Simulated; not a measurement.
## Te on Sc(0001): change of the work function

Aim: the work function of Sc(0001) at several coverages of Te (hcp site), and the dipole that each adsorbate carries.

Method: plane-wave DFT, PBE, built-in PAW, in the first sound run; inputs show where later runs differ.

### 1. The structure

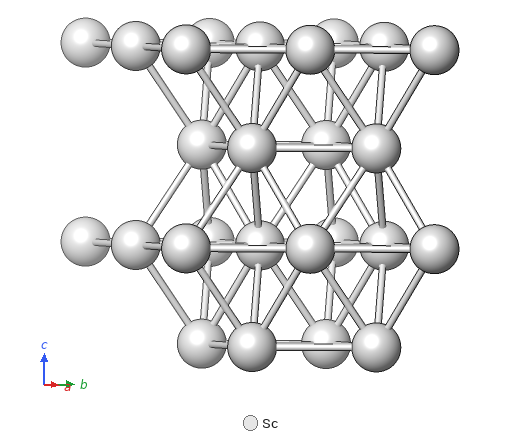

The starting structure, seen from the side, with the c axis up (scandium white). 2×2×1 cells are drawn. Some periodic images of atoms are drawn too.

The cell holds 4 atoms: 4 Sc. Cell: a = 3.310 Å, b = 3.310 Å, c = 25.914 Å, α = 90.0°, β = 90.0°, γ = 60.0°. Vacuum lies along c.

### 2. The clean slab

The bare slab comes first, as the zero from which every change is counted. The two lowest layers are held at bulk places and the upper ones relax. The dipole correction removes the false field that a one-sided slab makes across the periodic vacuum, so each face gets a flat vacuum level of its own.

The input, input.yaml:

```yaml
crystal:
  lattice:
    - [3.31, 0.0, 0.0]
    - [1.655, 2.8665440865, 0.0]
    - [0.0, 0.0, 25.91421]
  atoms:
    - { symbol: Sc, position: [0.6666666667, 0.6666666667, 0.3472998019] }
    - { symbol: Sc, position: [0.0, 0.0, 0.449099934] }
    - { symbol: Sc, position: [0.6666666667, 0.6666666667, 0.550900066] }
    - { symbol: Sc, position: [0.0, 0.0, 0.6527001981] }
kpoints:
  mp_grid: { grid: [10, 10, 1] }
hamiltonian:
  xc: pbe
scf:
  occupations: { method: fermi_dirac, width: 0.1 }
  convergence: { dr2_threshold: 1.0e-08 }
efield:
  axis: 3
  dipole_correction: true
  ramp_position: 0.97
  ramp_width: 0.06
relax:
  f_tol: 0.02
  max_steps: 60
  constraints: [{ sites: [0, 1] }]
output:
  write_potential: true
  write_density: true
  volumetric_format: npy
```

Launch:

```sh
dft run input.yaml --threads 4 --pin off --max-ram 12288MiB --backend cpu --events-out ev --progress --plain --runs-dir out
```

Numbers of over 12 decimals in the logs are rounded to 6 here.

The log of the run:

```text
Engine: dft, aarch64-unknown-linux-gnu
Pseudopotentials: kind: paw
Pseudopotential: Sc, paw, valence charge 11, recommended cutoff 420 eV (normal), Sc.paw
Functional definition: PBE
  parameter kappa = 0.804
  parameter beta = 0.066725
  exchange = pbe_x(kappa = kappa, mu = beta*pi^2/3)
  correlation = pbe_c(beta = beta)
Crystal: 4 atoms, lattice volume = 245.881 Å³
Basis set: ecut = 420 eV, 4875 PW (Γ), exchange–correlation on 48×48×360 points (8 copies of the dense FFT grid, shifted against one another)
Bands: 27, of which v1, the nominal top of the filled ones, is band 22 counted from 1 (21 counted from 0)
Symmetry: 6 space group operations
k-points: 14 of 100 (time reversal used)
Non-local potential: Sc, projectors of the file, l = 0: 3, l = 1: 2, l = 2: 3, l = 3: 1
PAW form: soft (Blöchl's): semilocal exchange-correlation on the pseudo side does not see the compensation charge
PAW one-centre angular grid: Sc, 590 points (default); XC on 64 Gauss nodes
Initial density: superposition of atomic densities (neutral atoms: chi_scale 0, normalization atom), corrected by the library's trained network
Initial wavefunctions: pseudopotential atomic-orbital guess
Functional: x = pbe(κ = 0.804, μ = 0.219515), c = pbe(β = 0.066725)
SCF iter   1: F=—  HF=-8541.870689 eV  |F-HF|=—  |Δ(HF+E_count)|=         —  Δρ=2.59e-3  dr2=6.98e-2  ethr=1.77e-3  p=-0.000 e·Å  D=-6.41e-14 V/Å  ΔV_dip=0.00 eV  dr2_dipole=1.04e-6  V_vac-E_F(+/−)=3.51/3.51 eV  ⟨swp⟩=7.0  Hψ=3905  notcnv=0
efield: sawtooth ramp at fractional position 0.9700 (set: `efield.ramp_position`, or a place that a band, a saddle search or an elastic batch's reference lends), width 0.0600; the density the first Hamiltonian is built on has a dipole p = -0.000 e·Å; the dipole correction subtracts the counter field D = -6.41e-14 V/Å, which shifts the + side's vacuum level by +0.00 eV against the − side's; the planar-averaged density in the ramp window peaks in size at 2.2e-5 e/Å³
automatic band count: the SCF goes on with 32 bands, as 27 were too few: the levels above may hold too much charge
preconditioner: auto → LDOS  [metal: Δε(μ)=0.017 eV  Ē_g=2.454 eV  σ=0.100 eV  W_gap=0.04  n_scr=16 (ndim 8)  ℏωp=8.2 eV  f_vac=0.519  D(μ)=9.64/eV (n_scr^D=98)  β→1.0]
SCF iter   2: F=—  HF=-8541.868055 eV  |F-HF|=—  |Δ(HF+E_count)|=   2.63e-3  Δρ=1.13e-3  dr2=2.24e-3  ethr=1.59e-4  p=0.000 e·Å  D=3.50e-6 V/Å  ΔV_dip=-0.00 eV  dr2_dipole=1.01e-6  V_vac-E_F(+/−)=3.60/3.60 eV  ⟨swp⟩=1.7  Hψ=580  notcnv=0
SCF iter   3: F=—  HF=-8541.868362 eV  |F-HF|=—  |Δ(HF+E_count)|=   3.07e-4  Δρ=3.88e-4  dr2=4.64e-4  ethr=5.08e-6  p=-0.000 e·Å  D=-6.29e-6 V/Å  ΔV_dip=0.00 eV  dr2_dipole=3.32e-8  V_vac-E_F(+/−)=3.62/3.62 eV  ⟨swp⟩=2.1  Hψ=713  notcnv=0
SCF iter   4: F=—  HF=-8541.868294 eV  |F-HF|=—  |Δ(HF+E_count)|=   6.80e-5  Δρ=1.20e-4  dr2=2.48e-4  ethr=1.05e-6  p=-0.000 e·Å  D=-7.31e-7 V/Å  ΔV_dip=0.00 eV  dr2_dipole=3.00e-10  V_vac-E_F(+/−)=3.63/3.63 eV  ⟨swp⟩=2.1  Hψ=702  notcnv=0
SCF iter   5: F=—  HF=-8541.868295 eV  |F-HF|=—  |Δ(HF+E_count)|=   5.50e-7  Δρ=3.53e-5  dr2=9.37e-6  ethr=5.64e-7  p=-0.000 e·Å  D=-9.53e-7 V/Å  ΔV_dip=0.00 eV  dr2_dipole=6.80e-11  V_vac-E_F(+/−)=3.64/3.64 eV  ⟨swp⟩=1.0  Hψ=448  notcnv=0
SCF iter   6: F=—  HF=-8541.868238 eV  |F-HF|=—  |Δ(HF+E_count)|=   5.64e-5  Δρ=1.15e-5  dr2=9.65e-7  ethr=2.13e-8  p=-0.000 e·Å  D=-5.30e-7 V/Å  ΔV_dip=0.00 eV  dr2_dipole=3.01e-11  V_vac-E_F(+/−)=3.64/3.64 eV  ⟨swp⟩=2.0  Hψ=522  notcnv=0
SCF iter   7: F=—  HF=-8541.868239 eV  |F-HF|=—  |Δ(HF+E_count)|=   3.50e-7  Δρ=8.65e-6  dr2=6.08e-7  ethr=2.19e-9  p=-0.000 e·Å  D=-2.54e-7 V/Å  ΔV_dip=0.00 eV  dr2_dipole=1.09e-10  V_vac-E_F(+/−)=3.64/3.64 eV  ⟨swp⟩=2.0  Hψ=652  notcnv=0
SCF iter   8: F=—  HF=-8541.868238 eV  |F-HF|=—  |Δ(HF+E_count)|=   3.59e-8  Δρ=2.36e-6  dr2=2.78e-8  ethr=1.38e-9  p=-0.000 e·Å  D=-9.07e-8 V/Å  ΔV_dip=0.00 eV  dr2_dipole=2.50e-14  V_vac-E_F(+/−)=3.64/3.64 eV  ⟨swp⟩=2.1  Hψ=603  notcnv=0
SCF iter   9: F=-8541.868239 eV  HF=-8541.868239 eV  |F-HF|=4.98e-9  |Δ(HF+E_count)|=   2.27e-8  Δρ=9.94e-7  dr2=1.98e-9  ethr=2.27e-11  p=-0.000 e·Å  D=-3.20e-8 V/Å  ΔV_dip=0.00 eV  dr2_dipole=1.03e-12  V_vac-E_F(+/−)=3.64/3.64 eV  ⟨swp⟩=8.4  Hψ=2477  notcnv=0
SCF 1 converged in 9 iterations: F = -8541.868239 eV  dr2 = 1.98e-9
  greatest PAW one-centre occupation: 0.998 electrons in one spin orbital (limit 2), on the Sc atom at site 1 (counted from 0), in its partial waves of l = 0
relax step   1: F+E_penalty+E_count = -8541.86823852 eV  Δ(F+E_penalty+E_count) = +0.000e0 eV  max|allowed force component| = 2.480e-1 eV/Å  Δτ_max = 0.0000 Å  (9 SCF iters, accepted)
Bands: 32, of which v1, the nominal top of the filled ones, is band 22 counted from 1 (21 counted from 0)
Initial density: handed on by an earlier stage of this run
Initial wavefunctions: those handed on with the density
iter 1 solved again at ethr=2.51e-3 eV; its pass at ethr=3.10e-3 eV (dr2=1.10e0 eV) is discarded
[...]
efield: sawtooth ramp at fractional position 0.9700 (set: `efield.ramp_position`, or a place that a band, a saddle search or an elastic batch's reference lends), width 0.0600; the density the first Hamiltonian is built on has a dipole p = -0.000 e·Å; the dipole correction subtracts the counter field D = -1.32e-8 V/Å, which shifts the + side's vacuum level by +0.00 eV against the − side's; the planar-averaged density in the ramp window peaks in size at 5.1e-7 e/Å³
preconditioner: auto → LDOS  [metal: Δε(μ)=0.008 eV  Ē_g=2.491 eV  σ=0.100 eV  W_gap=0.02  n_scr=16 (ndim 8)  ℏωp=8.2 eV  f_vac=0.525  D(μ)=8.74/eV (n_scr^D=86)  β→1.0]
SCF iter   2: F=—  HF=-8541.890310 eV  |F-HF|=—  |Δ(HF+E_count)|=   4.61e-2  Δρ=2.84e-3  dr2=7.74e-2  ethr=2.51e-3  p=0.010 e·Å  D=7.03e-3 V/Å  ΔV_dip=-0.18 eV  dr2_dipole=6.44e-3  V_vac-E_F(+/−)=3.47/3.65 eV  ⟨swp⟩=2.2  Hψ=528  notcnv=0
SCF iter   3: F=—  HF=-8541.886406 eV  |F-HF|=—  |Δ(HF+E_count)|=   3.90e-3  Δρ=1.05e-3  dr2=1.96e-2  ethr=1.76e-4  p=0.005 e·Å  D=3.53e-3 V/Å  ΔV_dip=-0.09 eV  dr2_dipole=3.50e-4  V_vac-E_F(+/−)=3.56/3.65 eV  ⟨swp⟩=2.1  Hψ=800  notcnv=0
SCF iter   4: F=—  HF=-8541.885681 eV  |F-HF|=—  |Δ(HF+E_count)|=   7.25e-4  Δρ=3.74e-4  dr2=2.14e-3  ethr=4.46e-5  p=0.005 e·Å  D=3.48e-3 V/Å  ΔV_dip=-0.09 eV  dr2_dipole=3.17e-4  V_vac-E_F(+/−)=3.56/3.65 eV  ⟨swp⟩=1.0  Hψ=448  notcnv=0
SCF iter   5: F=—  HF=-8541.885686 eV  |F-HF|=—  |Δ(HF+E_count)|=   4.50e-6  Δρ=9.29e-5  dr2=6.93e-5  ethr=4.86e-6  p=0.004 e·Å  D=3.11e-3 V/Å  ΔV_dip=-0.08 eV  dr2_dipole=2.24e-5  V_vac-E_F(+/−)=3.57/3.65 eV  ⟨swp⟩=1.5  Hψ=465  notcnv=0
SCF iter   6: F=—  HF=-8541.885691 eV  |F-HF|=—  |Δ(HF+E_count)|=   5.76e-6  Δρ=3.22e-5  dr2=6.88e-6  ethr=1.58e-7  p=0.004 e·Å  D=2.65e-3 V/Å  ΔV_dip=-0.07 eV  dr2_dipole=1.78e-7  V_vac-E_F(+/−)=3.58/3.65 eV  ⟨swp⟩=2.1  Hψ=544  notcnv=0
SCF iter   7: F=—  HF=-8541.885613 eV  |F-HF|=—  |Δ(HF+E_count)|=   7.88e-5  Δρ=1.68e-5  dr2=3.20e-6  ethr=1.56e-8  p=0.003 e·Å  D=2.44e-3 V/Å  ΔV_dip=-0.06 eV  dr2_dipole=2.10e-7  V_vac-E_F(+/−)=3.58/3.65 eV  ⟨swp⟩=2.5  Hψ=711  notcnv=0
SCF iter   8: F=—  HF=-8541.885613 eV  |F-HF|=—  |Δ(HF+E_count)|=   1.75e-7  Δρ=7.71e-6  dr2=5.70e-7  ethr=7.28e-9  p=0.003 e·Å  D=2.33e-3 V/Å  ΔV_dip=-0.06 eV  dr2_dipole=6.97e-8  V_vac-E_F(+/−)=3.59/3.65 eV  ⟨swp⟩=2.0  Hψ=544  notcnv=0
SCF iter   9: F=—  HF=-8541.885613 eV  |F-HF|=—  |Δ(HF+E_count)|=   4.64e-8  Δρ=2.71e-6  dr2=1.10e-7  ethr=1.30e-9  p=0.003 e·Å  D=2.27e-3 V/Å  ΔV_dip=-0.06 eV  dr2_dipole=4.94e-10  V_vac-E_F(+/−)=3.59/3.65 eV  ⟨swp⟩=2.7  Hψ=694  notcnv=0
SCF iter  10: F=—  HF=-8541.885613 eV  |F-HF|=—  |Δ(HF+E_count)|=   4.14e-9  Δρ=8.85e-7  dr2=1.43e-8  ethr=2.50e-10  p=0.003 e·Å  D=2.25e-3 V/Å  ΔV_dip=-0.06 eV  dr2_dipole=3.67e-9  V_vac-E_F(+/−)=3.59/3.65 eV  ⟨swp⟩=1.2  Hψ=451  notcnv=0
SCF iter  11: F=-8541.885613 eV  HF=-8541.885613 eV  |F-HF|=1.00e-9  |Δ(HF+E_count)|=   6.22e-9  Δρ=3.40e-7  dr2=6.52e-10  ethr=2.27e-11  p=0.003 e·Å  D=2.25e-3 V/Å  ΔV_dip=-0.06 eV  dr2_dipole=2.69e-10  V_vac-E_F(+/−)=3.59/3.65 eV  ⟨swp⟩=7.7  Hψ=2269  notcnv=0
SCF 2 converged in 11 iterations: F = -8541.885613 eV  dr2 = 6.52e-10
  greatest PAW one-centre occupation: 0.998 electrons in one spin orbital (limit 2), on the Sc atom at site 2 (counted from 0), in its partial waves of l = 0
relax step   2: F+E_penalty+E_count = -8541.88561279 eV  Δ(F+E_penalty+E_count) = -1.737e-2 eV  max|allowed force component| = 1.231e-3 eV/Å  Δτ_max = 0.1486 Å  (11 SCF iters, accepted)
NSCF: frozen V_eff on 14 k-points
the search or the solves at the SCF's close seem to have found levels that the self-consistency loop had missed (the run counts 1). By its estimate they hold under 1e-12 electrons; where the run keeps them, the occupations were computed again with them
WARN: The output density's exchange-correlation potential varies sharply where the density is thin. Do not read a vacuum level from v_tot or v_xc, or from such a field of the output density. On a cell that repeats whose density bears no net charge and no dipole along the vacuum's axis use v_es (v_loc + v_h of the components); under efield.dipole_correction with no amplitude use v_es + v_field, which holds any externa [...]
SCF converged after 11 iterations
Free energy (F): -8541.885613 eV
Harris-Foulkes:  -8541.885613 eV  (|F-HF|=1.00e-9)
Internal energy: -8541.565387 eV  (E = F + TS)
E sigma→0 (E₀):  -8541.725500 eV
Entropy (-TS):   -0.320225 eV (-80.056 meV/atom)
Fermi energy:    1.706159 eV
Dipole field:    D = 0.002230 V/Å  (p = 0.003030 e·Å, saw-weighted, corrected)
Work function:   Φ+ = 3.5890 eV   Φ− = 3.6468 eV
Levels:          The Fermi level and band energies are counted from a zero that moves with the ramp; work functions are not
--- Per-component energies (eV) ---
  E_band       = -1012.357584
  E_kinetic    = 1038.799535
  E_local      = -32936.745331  (includes V_loc(G=0)·N_el)
  E_nonlocal   = 334.308250
  E_hartree    = 15764.096073
  E_xc         = -414.150593
  E_vxc        = -512.320140  (∫ρ·V_xc dr)
  E_paw        = -3822.189659  (= ΣΔE_a)
  E_vpaw       = -464.595909  (= ΣTr[D̂ρ^β])
  E_aug_tail   = 0.000042  (compensation charges beyond the density's cutoff)
  E_efield     = 0.000003  (sawtooth field / dipole correction)
  E_vefield    = 0.004117  (∫n·V_field dr)
  E_ewald      = 11494.316293
  E_smearing   = -0.320225  (= −TS)
  E_closure    = -0.000000  (closes the sum)
  Σ components = -8541.885613   (vs F -8541.885613, Δ=0.00e0)
--- Forces (eV/Å), atoms counted from 1 ---
  atom   1  Sc     0.00000000    -0.00000000     0.24534804
  atom   2  Sc    -0.00000000     0.00000000    -0.24712163
  atom   3  Sc     0.00000000    -0.00000000     0.00055502
  atom   4  Sc    -0.00000000     0.00000000     0.00123088
  max |Σ_I F_I| component: 1.23e-5 eV/Å
--- Band table (eV; the first three rows and the last of 14) ---
  k-point 0: bands = [... 18 lower, -1.3986, -0.3446, 1.7771, 1.8172, 2.2632, 2.7594, 3.0564, 3.0564, ... 6 higher]
  k-point 1: bands = [... 18 lower, -1.2004, -0.1569, 1.7923, 1.8442, 2.1489, 2.7066, 2.8816, 2.9010, ... 6 higher]
  k-point 2: bands = [... 18 lower, -0.6573, 0.3352, 1.6935, 1.7756, 2.0148, 2.4241, 2.4794, 2.7270, ... 6 higher]
  k-point 13: bands = [... 18 lower, 1.1232, 1.2634, 1.3190, 1.5398, 1.7337, 2.0252, 2.1201, 2.2654, ... 6 higher]
--- Relaxed structure (2 steps of the walk, 2 accepted, 0 SCFs on fresh bases) ---
  F+E_penalty+E_count = -8541.88561279 eV   max|allowed force component| = 1.231e-3 eV/Å
  atoms:
    - { symbol: Sc, position: [0.666667, 0.666667, 0.3472998019] }
    - { symbol: Sc, position: [0.0, 0.0, 0.449099934] }
    - { symbol: Sc, position: [0.666667, 0.666667, 0.550168] }
    - { symbol: Sc, position: [-4.795981656694172e-18, -1.9183926626776705e-18, 0.646966] }
```

Run time: 7.1 s. Hardware: 4 threads of Arm Neoverse V1, shared host; peak memory 0.61 GiB; 24 s of CPU time.

Step by step:

```tsv
step	energy less that of the first step (eV)	largest force component (eV/Å)
1	0.0000	0.2480
2	-0.0174	0.0012
```

The run keeps the 6 symmetry operations that it works with, so distortions that break them were not tested.

The atoms that moved most (Å):

```tsv
atom	dx	dy	dz	length
Sc4	0.000	0.000	-0.149	0.149
Sc3	0.000	0.000	-0.019	0.019
```

The relaxed structure:

```cif
data_structure
_symmetry_space_group_name_H-M 'P 1'
_symmetry_Int_Tables_number 1
_cell_length_a 3.3100
_cell_length_b 3.3100
_cell_length_c 25.9142
_cell_angle_alpha 90.000
_cell_angle_beta 90.000
_cell_angle_gamma 60.000
_cell_volume 245.88
loop_
_atom_site_label
_atom_site_type_symbol
_atom_site_fract_x
_atom_site_fract_y
_atom_site_fract_z
_atom_site_occupancy
Sc1 Sc 0.66667 0.66667 0.34730 1
Sc2 Sc 0.00000 0.00000 0.44910 1
Sc3 Sc 0.66667 0.66667 0.55017 1
Sc4 Sc 0.00000 0.00000 0.64697 1
```

This step gave:

- energy at zero smearing: -8541.7255 eV
- work function, upper face: 3.589 eV
- work function, lower face: 3.647 eV
- dipole along the normal: 0.003030 e·Å
- step between the vacuum levels: -0.05778 eV

Running mean over 2.638 Å of the planar mean; the ramp of the sawtooth is left out. Electron's electrostatic potential energy less the Fermi level against z:

```tsv
z (Å)	electron's electrostatic potential energy less the Fermi level (eV)
4	3.64
5	3.61
6	3.38
7	1.89
8	-3.48
9	-5.55
10	-5.26
11	-5.16
12	-5.24
13	-5.32
14	-5.19
15	-5.57
16	-5.77
17	-5.50
18	-2.17
19	2.46
20	3.42
21	3.57
22	3.59
```

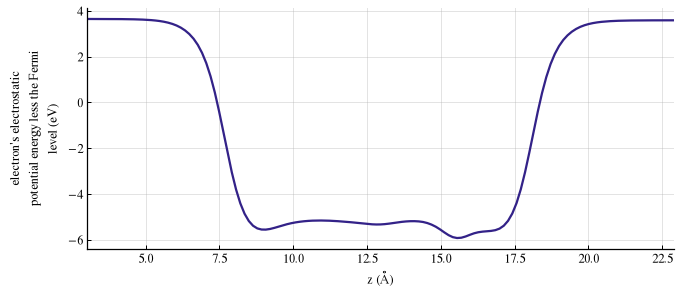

Electron's electrostatic potential energy less the Fermi level against z.

The relaxation took 2 steps and lowered the energy by 0.017 eV; the largest force on the free atoms ends at 0.0012 eV/Å.

The work function of the upper face is 3.59 eV.

[end of part 1 of 6]

[Logs are printed without paths, hosts, clocks, repeated set-up lines and the standing remarks that a program may print on its own settings, such as how far it seeks lower states.]

[Hosts, paths, dates, database ids (printed as entryN), source tags and the programs' standing remarks are cut or masked in the printed files.]

[Maps of the electrostatic potential energy from the program leave out the sawtooth potential of an applied field or a dipole correction, so their vacuum need not be flat; planar profiles and work functions include it.]
